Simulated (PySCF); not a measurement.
C₄H₂O₃, SMILES `O=C1C=CC(=O)O1`.

Level of theory: B3LYP/6-31+G* (PySCF), at a geometry from GFN2-xTB. No frequency check shows the geometry to be a minimum.

Coordinates in Å:

```
O1       2.2291    0.6016    0.0000
C2       1.1237    0.1642    0.0000
C3       0.6646   -1.2550    0.0000
C4      -0.6646   -1.2550    0.0000
C5      -1.1237    0.1642    0.0000
O6      -2.2291    0.6016    0.0000
O7      -0.0000    0.9516    0.0000
H8       1.3575   -2.0745    0.0000
H9      -1.3575   -2.0745    0.0000
```

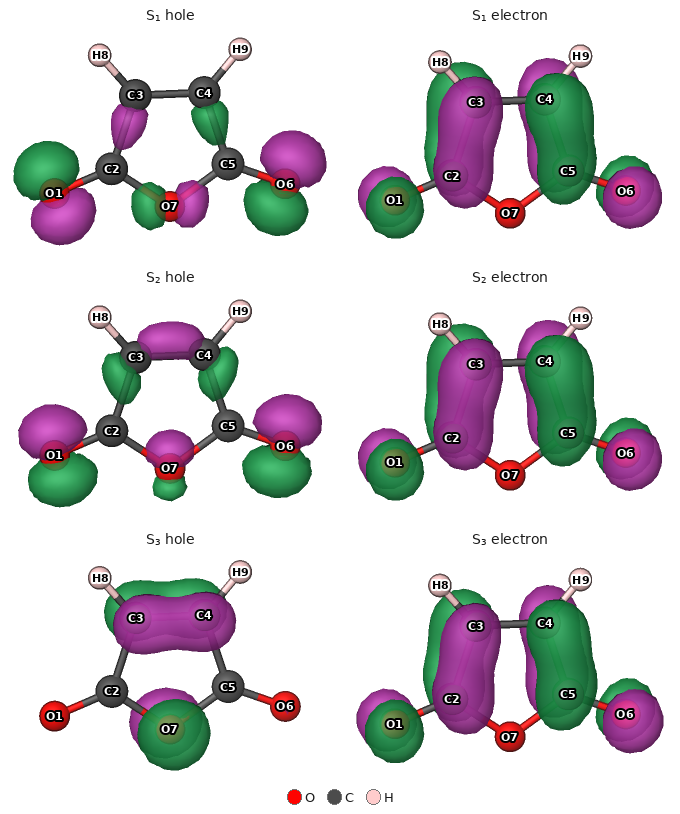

Leading natural transition orbitals (TDA singlet states).

**Describe these excited states.**

By state:
- S₁: 3.72 eV (333 nm), f = 0.000 (very weak), n → π*; the leading pair carries 99 %; hole on O1 and O6 (35 % each), O7 (9 %) and C2 and C5 (6 % each), electron on C3 and C4 (18 % each), O1 and O6 (15 % each) and C2 and C5 (14 % each); their centroids lie 0.7 Å apart.
- S₂: 4.42 eV (280 nm), f = 0.000 (dark), n → π*; the leading pair carries 98 %; hole on O1 and O6 (32 % each), O7 (9 %) and C3 and C4 (7 % each), electron on C3 and C4 (18 % each), O1 and O6 (15 % each) and C2 and C5 (14 % each); their centroids lie 0.7 Å apart.
- S₃: 5.58 eV (222 nm), f = 0.005; the leading pair carries 98 %; hole on O7 (41 %), C3 and C4 (21 % each) and C2 and C5 (5 % each), electron on O1 and O6 (16 % each) and C2, C3, C4 and C5 (16 % each); their centroids lie 0.0 Å apart.

Timing: the PySCF run behind this (9 atoms in its input) took 2.2 min (wall time) on one thread of Intel Xeon Platinum 8488C (Sapphire Rapids). The host was shared, so the time is rough.
